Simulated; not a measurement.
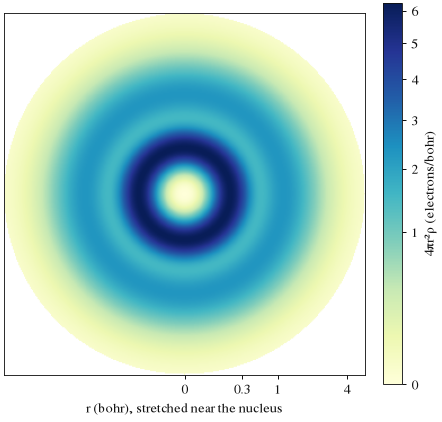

**Figure 1.** The radial density 4πr²ρ as a disc about the nucleus, with the radius drawn as r to the power 0.4. There are 2 maxima, at r = 0.172 and 1.19 bohr, parted by a minimum at 0.624 bohr, inside which lie 2.1 electrons.

## Atomic calculation, with input and output: C (charge +0.25)

- system: C with charge +0.25 in the configuration [He] 2s2 2p1.75 (2p: 1 up, 0.75 down).
- method: scalar-relativistic Kohn-Sham, PBE, spin-polarised, spherical densities, finite nucleus (the in-house radial solver)

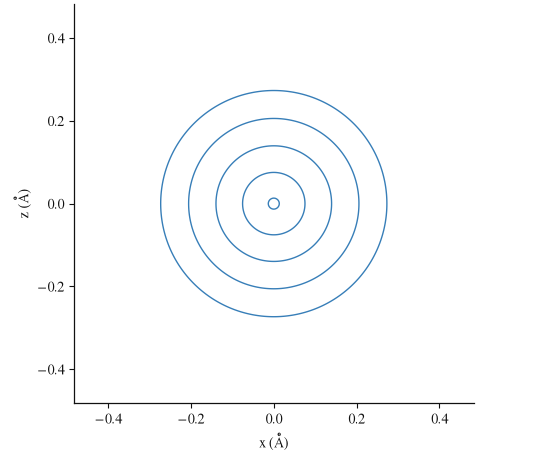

**Figure 2.** The 1s orbital of down spin. In the xz plane through the nucleus, contours of ψ are drawn, solid for positive and dashed for negative values, each about twice the one before. (1 bohr = 0.529 Å.) The radial function comes from the spherical calculation and is multiplied by a real spherical harmonic; the overall sign is chosen so that the largest lobe of P(r) is positive; at the scalar-relativistic level it is the large component. It has no angular node and no radial node. The maximum of P² lies at 0.174 bohr, ⟨r⟩ = 0.271 bohr, 90 % of the charge lies within 0.486 bohr, and the eigenvalue is −276.5 eV, with 1 electron in the shell for this spin.

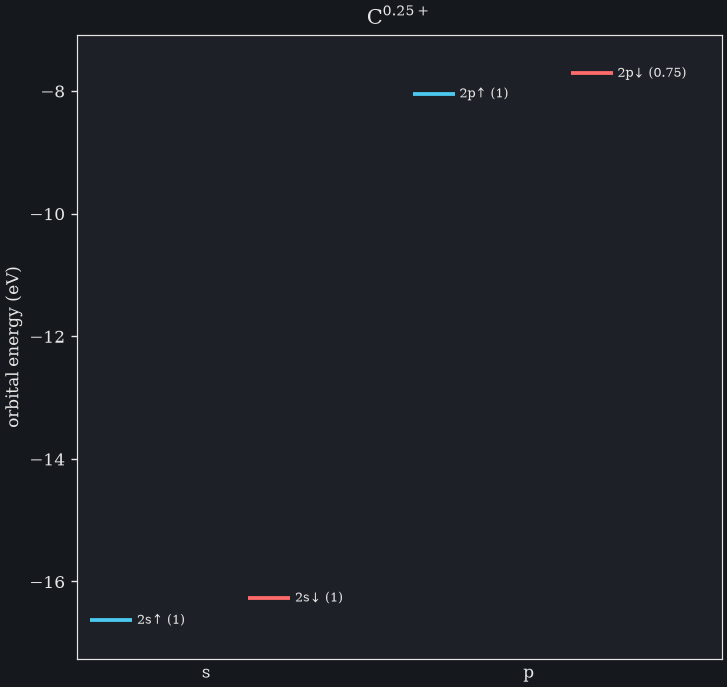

**Figure 3.** The outer levels are drawn by angular momentum (occupations in brackets, up spins at the left of each column and down spins at the right). The highest occupied level is 2p down at −7.71 eV. From the top down the occupied levels run 2p down (−7.71 eV), 2p up (−8.05 eV), 2s down (−16.3 eV), 2s up (−16.6 eV). The largest exchange splitting (down less up) among the shells drawn in both spins is that of 2s, 0.363 eV.

These pictures come from the run below.

**Input file**
```
Z 6
configuration [He] 2s2 2p1 2p0.75
relativity scalar-relativistic
functional pbe,pbe
spin polarised
nucleus finite rms 2.4702 fm
c 137.035999084
```

Energies in input and log are in hartree, lengths in bohr (the nuclear radius in fm).

**Log**
```
1s      1   1.0000         -10.16691747
2s      1   1.0000          -0.61125018
2p      1   1.0000          -0.29579438
1s      2   1.0000         -10.16285486
2s      2   1.0000          -0.59791190
2p      2   0.7500          -0.28349722
Etot -37.70524725228292
Ekin 37.60994637636128
Encl -87.36649832992204
Eh 17.060570396348005
Exc -5.009265695070167
err 1.476728205015055e-09
it 16
```

**Orbitals**

```
orbital  occupation  energy (eV)  ⟨r⟩ (bohr)  outer maximum (bohr)
  1s up           1     −276.656      0.2707                 0.174
1s down           1     −276.545      0.2706                 0.174
  2s up           1      −16.633       1.542                  1.20
2s down           1      −16.270       1.548                  1.21
  2p up           1       −8.049       1.700                  1.18
2p down        0.75       −7.714       1.718                  1.18
```

**Key numbers**

- outcome: converged
- total energy: −37.705247 hartree
- kinetic energy: 37.609946 hartree
- electron–nucleus energy: −87.366498 hartree
- Hartree energy: 17.060570 hartree
- exchange–correlation energy: −5.009266 hartree
- radius at density 0.001 e/bohr³: 3.54 bohr
- SCF iterations: 16
- hardware: 1 CPU thread, shared host

Timing: the run behind this took 0.07 s on one thread (processor not recorded).
